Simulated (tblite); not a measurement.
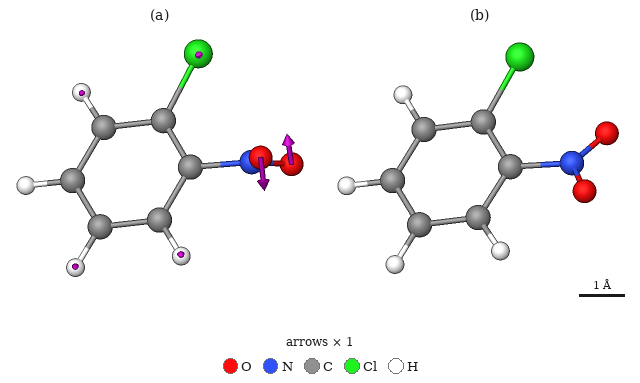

The structure of C6H4ClNO2 before (left) and after (right) a relaxation, at one scale. The purple arrows give the displacements, at their true length.

Style: ball-and-stick. Shown at a tilt.

Method: GFN2-xTB geometry optimisation, gas phase in tblite 0.8.0. 

**What changed between the two?**

The atom that moves furthest after the best rigid fit is an O atom (0.79 Å). Largest moves by element: O 0.79 Å, Cl 0.16 Å, H 0.15 Å, C 0.08 Å, N 0.03 Å. Some distances before and after: N–O 1.258 → 1.212 Å, N–O 1.235 → 1.208 Å, C–C 1.406 → 1.382 Å, C–C 1.384 → 1.397 Å. Bond angles that change, for instance: C–C–H 121.2° → 118.1°, N–C–C 120.5° → 122.8°, C–C–H 120.9° → 118.8°. Among other motions, torsion angles change about C–N by about 45°. After 53 geometry steps the energy has fallen by 5.91 kcal/mol. The run took 0.43 s on 1 thread of Arm Neoverse V1, on a shared host.
